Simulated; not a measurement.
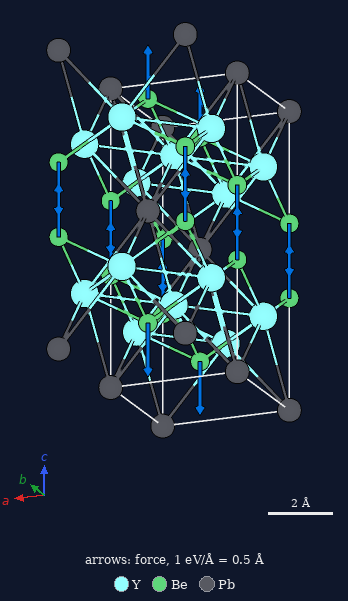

Starting geometry of solid Y₂Be₂Pb (a generated structure, set up in I4/mmm) (coarse preliminary run) with the computed forces as blue arrows. Style: ball-and-stick. Shown: the conventional cell (2 times the calculation's cell), repeated 1 × 2 × 1 with one cell outlined, from a free direction. Lengths and directions refer to the drawn axes.

These are results of DFT PBE, scalar-relativistic, plane waves, PAW, not measurements. (plane-wave cutoff 420 eV; k-point mesh 6 × 6 × 6; occupations gaussian; smearing width 0.1 eV; no spin polarisation; cell and atoms relaxed; force threshold 0.04 eV/Å; at most 70 steps)

### Is this structure relaxed? If not, where do the atoms go?

It isn't relaxed: the largest force vector, on Be atoms, is 3.66 eV/Å. The atoms end up moving mostly along the starting forces (cosine between the two patterns 1.00). Over 5 accepted moves (6 points after the start) the energy falls by 449 meV per atom. Largest force component: 3.7 eV/Å at the start, under 0.0001 eV/Å at the end. Pressure: 19.01 GPa at the start and 0.02 GPa at the end. At 1 point the geometry stayed and the basis and grid were re-selected for the new cell (energy shift of 0.5 meV per atom at most each time). The largest moves relative to the cell, 0.33 Å, are those of Be atoms. Y and Pb stay in place. The drawn cell changes as follows: a = b 4.338 → 4.616 Å (+6.4 %), c 9.931 → 10.774 Å (+8.5 %); the volume changes by +22.8 %. Among the contacts that change: Be–Be 2.483 → 2.027 Å, Be–Y 2.499 → 2.855 Å, Pb–Y 3.297 → 3.547 Å, Y–Y 3.067 → 3.264 Å. New near contacts form: Be–Be (2.48 → 2.03 Å). Among the angles between lasting bonds that change: Y–Be–Y 120.4° → 107.9°, Y–Be–Y 75.7° → 69.7°. The space group stays I4/mmm (No. 139). Cost: 16 s on 1 thread of Intel(R) Xeon(R) 6975P-C (Granite Rapids), with other jobs on the host, peak memory 0.55 GiB.
